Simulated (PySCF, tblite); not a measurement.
# C4H7B: geometry, infrared bands, NMR shifts and spin-spin couplings

Wanted: the infrared bands, NMR shifts and spin-spin couplings of C4H7B (`C#CBCC`), by calculation.

Programs: tblite 0.8.0 and PySCF 2.14.0, with density-fitted response routines of our own. Each step states its level of theory. These are calculated values for one molecule in the gas phase, unless marked as measured. Atoms are numbered from 0 throughout.

### 1 The molecule as given

12 atoms, charge 0, multiplicity 1; geometry from: force field or distance geometry start.

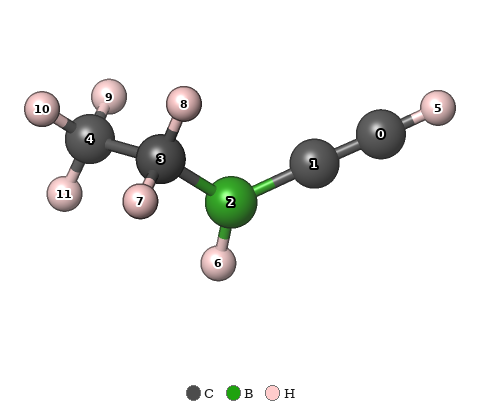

As it starts; carbon dark grey, boron green, hydrogen pink, atoms numbered.

### 2 Relaxing the molecule with GFN2-xTB

What the job is given:

```
{"job": {"kind": "relax", "xc": "GFN2-xTB", "basis": "xTB"}, "charge": 0, "multiplicity": 1}
C      2.931100     0.327100    -0.936900
C      1.928500     0.263900    -0.260800
B      0.682100     0.165800     0.623900
C     -0.761500     0.516400     0.001600
C     -1.691400    -0.698400     0.100600
H      3.785900     0.391300    -1.540300
H      0.769700    -0.149200     1.749600
H     -1.194100     1.359100     0.584400
H     -0.647800     0.813800    -1.050600
H     -1.277900    -1.551100    -0.480200
H     -2.682100    -0.432300    -0.337800
H     -1.841200    -1.007300     1.152800
```

The run is started by

```
$ OMP_NUM_THREADS=1 python probes_run.py task.json out
```

The driver reads the jobs from task.json and runs them one after another.

Output:

```text
step      E/eV     max force
  0    -361.20200    0.840
  1    -361.24528    0.571
  2    -361.25413    1.593
  3    -361.27035    0.461
  4    -361.27396    0.160
  5    -361.27520    0.095
  6    -361.27606    0.119
  7    -361.27693    0.093
  8    -361.27741    0.038
  9    -361.27760    0.031
 10    -361.27768    0.023
 11    -361.27776    0.025
 12    -361.27785    0.027
 13    -361.27793    0.025
 14    -361.27802    0.025
 15    -361.27810    0.024
 16    -361.27819    0.026
 17    -361.27830    0.032
 18    -361.27840    0.026
 19    -361.27848    0.019
 20    -361.27854    0.020
 21    -361.27860    0.025
 22    -361.27869    0.025
 23    -361.27877    0.026
 24    -361.27885    0.026
 25    -361.27893    0.027
 26    -361.27905    0.037
 27    -361.27920    0.037
 28    -361.27935    0.030
 29    -361.27946    0.026
 30    -361.27955    0.024
 31    -361.27968    0.042
 32    -361.27991    0.057
 33    -361.28023    0.070
 34    -361.28057    0.058
 35    -361.28092    0.050
 36    -361.28138    0.071
 37    -361.28201    0.093
 38    -361.28277    0.087
 39    -361.28355    0.074
 40    -361.28437    0.088
 41    -361.28528    0.094
 42    -361.28621    0.132
 43    -361.28648    0.155
 44    -361.28808    0.104
 45    -361.28908    0.062
 46    -361.29017    0.090
 47    -361.29098    0.124
 48    -361.29169    0.071
 49    -361.29251    0.066
 50    -361.29323    0.058
 51    -361.29388    0.094
 52    -361.29451    0.071
 53    -361.29525    0.079
 54    -361.29583    0.057
 55    -361.29656    0.052
 56    -361.29691    0.057
 57    -361.29709    0.045
 58    -361.29735    0.042
 59    -361.29794    0.055
 60    -361.29857    0.056
 61    -361.29907    0.052
 62    -361.29940    0.063
 63    -361.29966    0.047
 64    -361.30008    0.050
 65    -361.30073    0.062
 66    -361.30162    0.093
 67    -361.30260    0.101
 68    -361.30361    0.107
 69    -361.30441    0.088
 70    -361.30531    0.092
 71    -361.30636    0.083
 72    -361.30786    0.085
 73    -361.30838    0.076
 74    -361.30873    0.035
 75    -361.30889    0.054
 76    -361.30900    0.033
 77    -361.30919    0.026
 78    -361.30929    0.025
 79    -361.30938    0.035
 80    -361.30945    0.032
 81    -361.30953    0.026
 82    -361.30962    0.018
 83    -361.30968    0.023
 84    -361.30975    0.027
 85    -361.30983    0.030
 86    -361.30995    0.026
 87    -361.31007    0.025
 88    -361.31018    0.025
 89    -361.31026    0.022
 90    -361.31033    0.020
 91    -361.31039    0.026
 92    -361.31046    0.019
 93    -361.31050    0.017
 94    -361.31051    0.011
 95    -361.31053    0.011
 96    -361.31055    0.013
 97    -361.31058    0.014
 98    -361.31059    0.007
```

The steps of the relaxation: (not every step is listed)

```csv
step,energy from step 0 (eV),largest force (eV/Å)
0,0.0000,0.8397
1,-0.0433,0.5714
2,-0.0521,1.5931
3,-0.0684,0.4611
4,-0.0720,0.1598
5,-0.0732,0.0953
6,-0.0741,0.1191
7,-0.0749,0.0927
8,-0.0754,0.0383
16,-0.0762,0.0263
24,-0.0768,0.0260
32,-0.0779,0.0571
40,-0.0824,0.0881
48,-0.0897,0.0715
56,-0.0949,0.0574
64,-0.0981,0.0501
72,-0.1059,0.0853
80,-0.1075,0.0317
88,-0.1082,0.0250
93,-0.1085,0.0170
94,-0.1085,0.0114
95,-0.1085,0.0109
96,-0.1085,0.0132
97,-0.1086,0.0142
98,-0.1086,0.0073
```

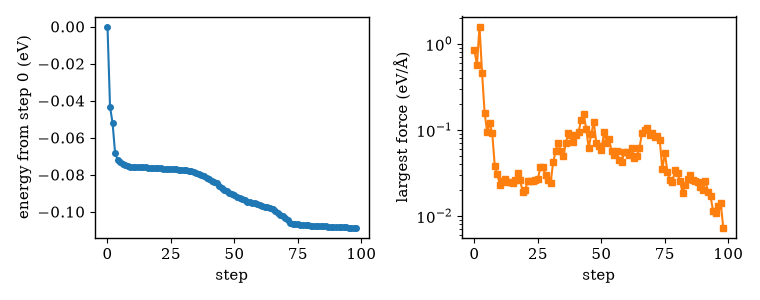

Energy and force, step by step.

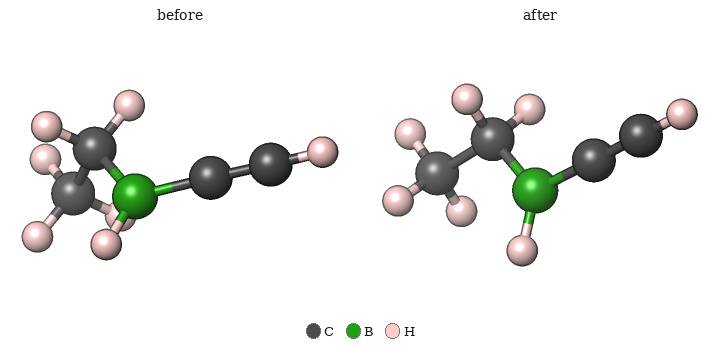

The geometry before (left) and after (right).

Distances of close pairs at the start and the end, largest changes first:

```
  bond  before (Å)  after (Å)  change (Å)
 B2–C3       1.611      1.578      -0.032
 C1–B2       1.532      1.503      -0.028
C4–H10       1.116      1.089      -0.026
 C4–H9       1.111      1.088      -0.024
C4–H11       1.107      1.088      -0.019
 C3–H7       1.112      1.096      -0.016
 C0–C1       1.211      1.206      -0.005
 C3–H8       1.099      1.095      -0.004
```

The end geometry stands in the next job.

### 3 Harmonic vibrations with GFN2-xTB

What the job is given:

```
{"job": {"kind": "ir", "xc": "GFN2-xTB", "basis": "xTB"}, "charge": 0, "multiplicity": 1}
C      3.004401     0.791816    -0.711664
C      2.003967     0.310682    -0.240138
B      0.750103    -0.285206     0.336565
C     -0.641452     0.205480    -0.223539
C     -1.879899    -0.503240     0.325385
H      3.878643     1.210756    -1.120461
H      0.832756    -1.088744     1.185767
H     -0.731108     1.279120    -0.022330
H     -0.642200     0.128711    -1.315913
H     -1.846088    -1.565595     0.093730
H     -2.790461    -0.090467    -0.107187
H     -1.937461    -0.393999     1.406146
```

Output:

```text
mode    cm-1     km/mol
  1      29.7      0.22
  2     129.0      0.24
  3     210.9      0.02
  4     257.2      2.53
  5     300.6      0.27
  6     419.5      0.47
  7     512.1      0.53
  8     651.3     18.06
  9     687.9      0.12
 10     774.8    148.80
 11     866.8     35.20
 12     928.7      0.35
 13     970.3     20.87
 14    1051.2      3.27
 15    1061.5     20.50
 16    1151.6     89.68
 17    1229.1      2.95
 18    1315.4     19.48
 19    1416.8      0.60
 20    1453.9     15.87
 21    1511.4      2.33
 22    1512.4      1.95
 23    2193.4     35.13
 24    2625.1    121.99
 25    2923.7     34.55
 26    2952.3     29.71
 27    3011.8     58.73
 28    3031.1     50.54
 29    3036.8     39.16
 30    3359.6      0.92
```

The strongest bands and the atoms that carry them (share of the mass-weighted mode):

| cm⁻¹ | km/mol | atoms |
| --- | --- | --- |
| 775 | 148.8 | B2 24 %, H6 24 % |
| 867 | 35.2 | B2 40 %, C3 18 %, H10 15 % |
| 1152 | 89.7 | B2 43 %, H6 14 % |
| 2193 | 35.1 | C1 57 %, C0 33 % |
| 2625 | 122.0 | H6 92 % |
| 3012 | 58.7 | H10 89 % |
| 3031 | 50.5 | H9 49 %, H11 42 % |
| 3037 | 39.2 | H11 50 %, H9 43 % |

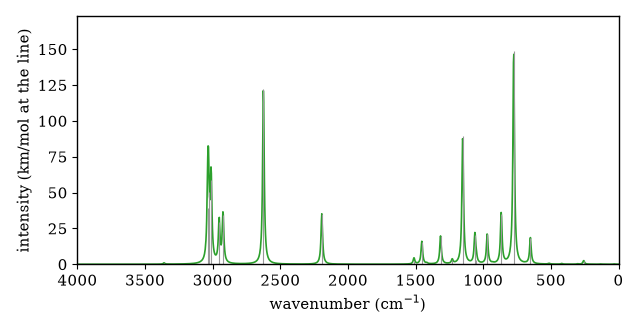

The infrared spectrum from these modes, unscaled. Lines are broadened to a width of 14 cm⁻¹ (Lorentzian).

### 4 NMR shieldings: PBE0/pcSseg-1

The job, as its differences from that of step 3:

```diff
@@ -1,2 +1,2 @@
-{"job": {"kind": "ir", "xc": "GFN2-xTB", "basis": "xTB"}, "charge": 0, "multiplicity": 1}
+{"job": {"kind": "nmr", "xc": "PBE0", "basis": "pcSseg-1"}, "charge": 0, "multiplicity": 1}
 C      3.004401     0.791816    -0.711664
```

Level: GIAO PBE0/pcSseg-1 NMR shielding, non-relativistic, gas phase.

Output:

```text
coarse grid: 9776 points
cycle   1  E = -181.0811641523  dE =  3.665e-01  |g| = 4.206e-01  |ddm| = 2.952e+00
cycle   2  E = -181.0636795623  dE =  1.748e-02  |g| = 4.959e-01  |ddm| = 8.705e-01
cycle   3  E = -181.1235699906  dE = -5.989e-02  |g| = 1.600e-01  |ddm| = 4.625e-01
cycle   4  E = -181.1300086993  dE = -6.439e-03  |g| = 3.024e-02  |ddm| = 1.188e-01
cycle   5  E = -181.1302337088  dE = -2.250e-04  |g| = 8.122e-03  |ddm| = 2.900e-02
cycle   6  E = -181.1302511136  dE = -1.740e-05  |g| = 1.796e-03  |ddm| = 9.987e-03
cycle   7  E = -181.1302520012  dE = -8.877e-07  |g| = 3.847e-04  |ddm| = 1.861e-03
final grid: 93648 points
cycle   8  E = -181.1593679461  dE = -2.842e-05  |g| = 6.113e-03  |ddm| = 2.544e-02
cycle   9  E = -181.1593668398  dE =  1.106e-06  |g| = 6.560e-03  |ddm| = 1.109e-02
cycle  10  E = -181.1593779042  dE = -1.106e-05  |g| = 5.262e-04  |ddm| = 5.347e-03
cycle  11  E = -181.1593779669  dE = -6.278e-08  |g| = 2.349e-04  |ddm| = 6.441e-04
cycle  12  E = -181.1593779771  dE = -1.017e-08  |g| = 1.309e-04  |ddm| = 2.360e-04
cycle  13  E = -181.1593779816  dE = -4.512e-09  |g| = 1.840e-05  |ddm| = 9.844e-05
cycle  14  E = -181.1593779817  dE = -8.453e-11  |g| = 4.087e-06  |ddm| = 1.758e-05
converged SCF energy = -181.1593779817

GIAO shielding tensors (ppm)
atom      isotropic    diamagn.    paramagn.     s11        s22        s33       span
  0 C       51.384     261.546    -210.163      5.136     26.000    123.015    117.879
  1 C       87.784     255.149    -167.366    -20.958    -13.912    298.220    319.179
  2 B       25.707     192.686    -166.979    -57.714     12.582    122.252    179.966
  3 C      156.797     251.893     -95.097    124.780    169.077    176.534     51.754
  4 C      172.494     244.961     -72.467    160.363    171.555    185.565     25.203
  5 H       26.929      33.169      -6.241     24.958     25.483     30.345      5.387
  6 H       24.731      29.132      -4.401     19.936     26.210     28.047      8.110
  7 H       30.317      31.270      -0.952     25.000     30.951     35.001     10.001
  8 H       30.099      31.476      -1.377     24.919     30.829     34.549      9.630
  9 H       30.364      29.073       1.291     26.744     28.188     36.161      9.418
 10 H       30.510      28.257       2.253     25.637     28.810     37.083     11.446
 11 H       30.295      29.055       1.240     26.697     28.081     36.108      9.412
```

Run time: 22 s. Hardware: 1 thread of Arm Neoverse N1, shared host; peak memory 0.52 GiB.

Shifts follow as δ = σ(reference) − σ, with reference shieldings (ppm) from runs at the same level and on the same kind of geometry: ¹H TMS 31.72, ¹³C TMS 186.9, ¹¹B BF3·OEt2 100.1. The references are single molecules in the gas phase. Atoms listed in one row are averaged.

| atoms | environment | σ (ppm) | δ (ppm) | δ scaled to CDCl3 |
| --- | --- | --- | --- | --- |
| C0 | terminal alkyne carbon | 51.4 | 135.5 | 130.4 |
| C1 | alkyne carbon | 87.8 | 99.1 | 94.8 |
| C3 | sp3 CH2 bonded to B | 156.8 | 30.1 | 27.5 |
| C4 | methyl carbon | 172.5 | 14.4 | 12.2 |
| H6 | hydrogen on a boron bonded to 2 C | 24.73 | 6.99 | – |
| H5 | hydrogen on a terminal alkyne carbon | 26.93 | 4.79 | 4.62 |
| H7, H8 | hydrogen on an sp3 CH2 bonded to B | 30.21 | 1.51 | 1.53 |
| H9, H10, H11 | hydrogen on a methyl carbon | 30.39 | 1.33 | 1.36 |
| B2 | boron bonded to 2 C, H | 25.7 | 74.4 | – |

The scaled column applies a straight-line fit of computed shieldings to shifts measured in CDCl3 (root-mean-square error 0.16 ppm for H, 1.9 ppm for C).

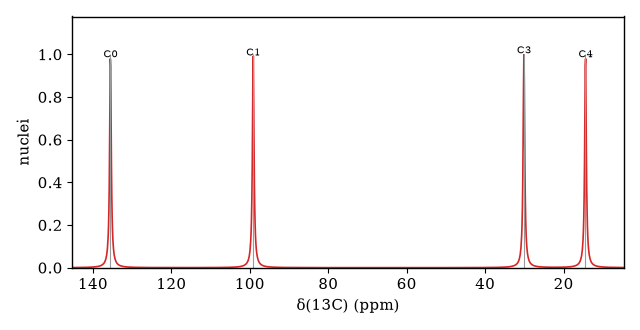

¹³C lines at the computed shifts, without couplings. Lines are broadened to a width of 0.48 ppm (Lorentzian).

Charges from the same density, by scheme (e):

```
atoms  Mulliken    IAO  Hirshfeld  ESP fit
   C0     -0.24  -0.18      -0.07    -0.20
   C1     -0.06  -0.13      -0.11    -0.40
   B2      0.38   0.16       0.18     0.61
   C3     -0.51  -0.40      -0.13    -0.14
   C4     -0.26  -0.41      -0.12    -0.19
```

Hirshfeld charges:

| atom | value (e) |
| --- | --- |
| C0 | -0.07 |
| C1 | -0.11 |
| B2 | 0.18 |
| C3 | -0.13 |
| C4 | -0.12 |
| H5 | 0.10 |
| H6 | -0.05 |
| H7 | 0.05 |
| H8 | 0.05 |
| H9 | 0.04 |
| H10 | 0.04 |
| H11 | 0.04 |

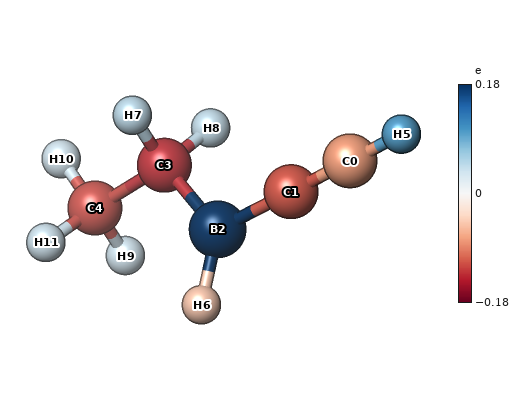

Hirshfeld charges, as colours on the atoms.

Mayer bond orders: C0–C1 2.48, C1–B2 1.07, B2–C3 0.98, C3–C4 1.06.

The fields below are evaluated on a grid from the run's orbitals.

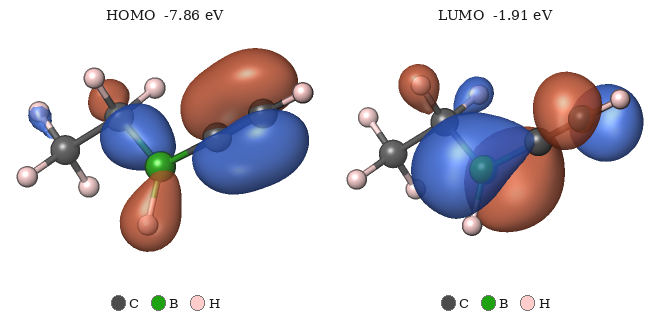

Frontier orbitals at PBE0/pcSseg-1; each surface holds 70 % of the orbital's density, blue and red mark the sign.

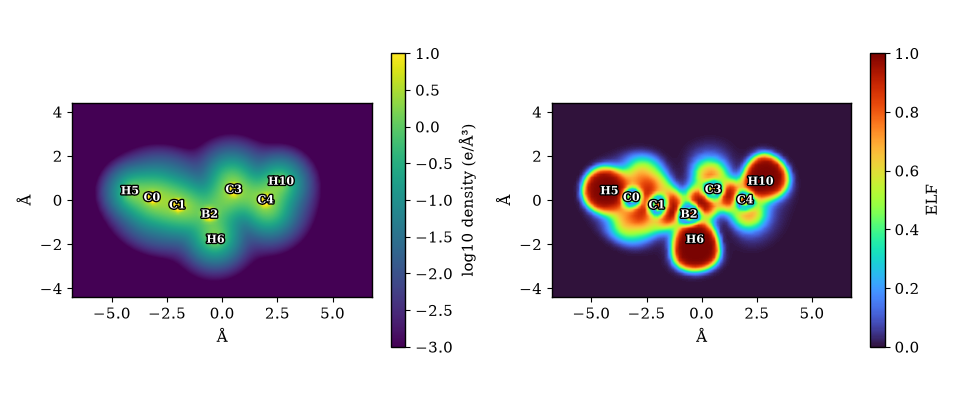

Density (left) and ELF (right) in a plane through or near 8 of the atoms.

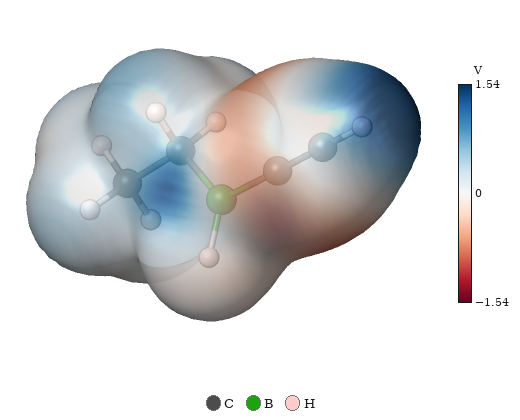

Electrostatic potential on the surface of density 0.002 e/bohr³; red is low, blue high. It runs from -0.76 V near C1 to 1.54 V near H5.

[end of part 1 of 2]
